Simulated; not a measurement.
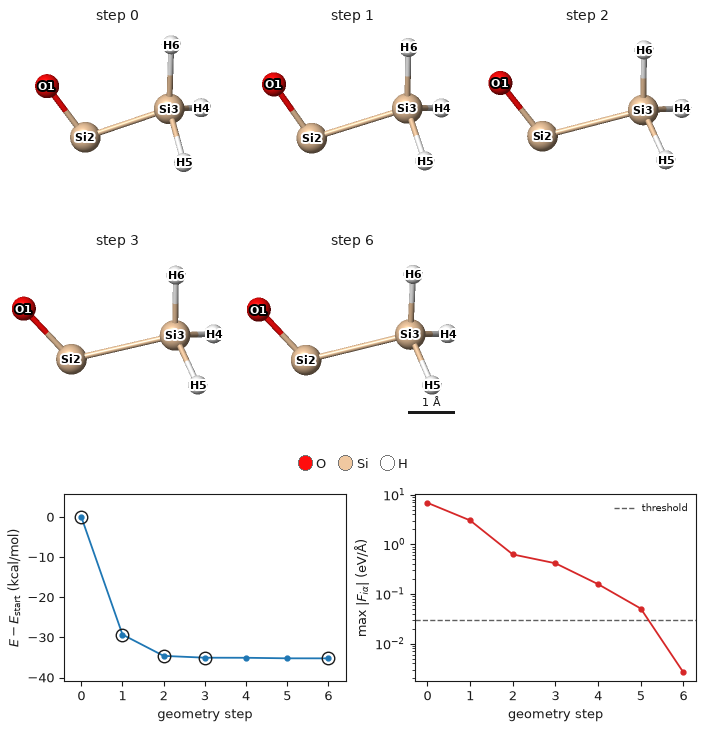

Frames of a relaxation of Si2H3O (multiplicity 2), marked on the history of the run. The picture is a ball-and-stick view, seen at a tilt.

Level of theory: UKS PBE-D4/def2-SVP. Set-up: force threshold 0.03 eV/Å; at most 250 steps.

**What happens along the run?**

Over 6 geometry steps the energy falls by 35.2 kcal/mol. Largest force component: 6.9 eV/Å at the start, 0.0026 eV/Å at the end. The largest move after the best rigid fit is that of O1, 0.52 Å. Largest moves by element: O 0.52 Å, Si 0.32 Å, H 0.30 Å. Among the contacts that change: Si2–Si3 2.051 → 2.458 Å, O1–Si2 1.467 → 1.567 Å, Si3–H6 1.601 → 1.502 Å, Si3–H4 1.541 → 1.505 Å. Bond angles that change, for instance: O1–Si2–Si3 101.3° → 113.4°, Si2–Si3–H4 98.3° → 106.5°, H4–Si3–H5 116.9° → 109.2°. From step 0 to 1: Si2 moves most (0.19 Å), energy −29.3 kcal/mol. From step 1 to 2: O1 moves most (0.19 Å), energy −5.30 kcal/mol. From step 2 to 3: O1 moves most (0.15 Å), energy −0.45 kcal/mol. From step 3 to 6: H6 moves most (0.06 Å), energy −0.16 kcal/mol.

```tsv
step	E − E(0), kcal/mol	largest force component, eV/Å
0	0.00	6.8705
1	-29.30	3.0396
2	-34.60	0.6265
3	-35.05	0.4153
4	-35.07	0.1574
5	-35.21	0.0508
6	-35.21	0.0026
```

Run time: the run behind this (6 atoms in its input) took 10 s of wall time on 2 threads of Arm Neoverse V1. Launch command: `dft run in.yaml --threads 2 --pin off --events-out ev --progress --plain --max-ram 4352MiB`. The host was shared, so the time is rough. The program was a development build.
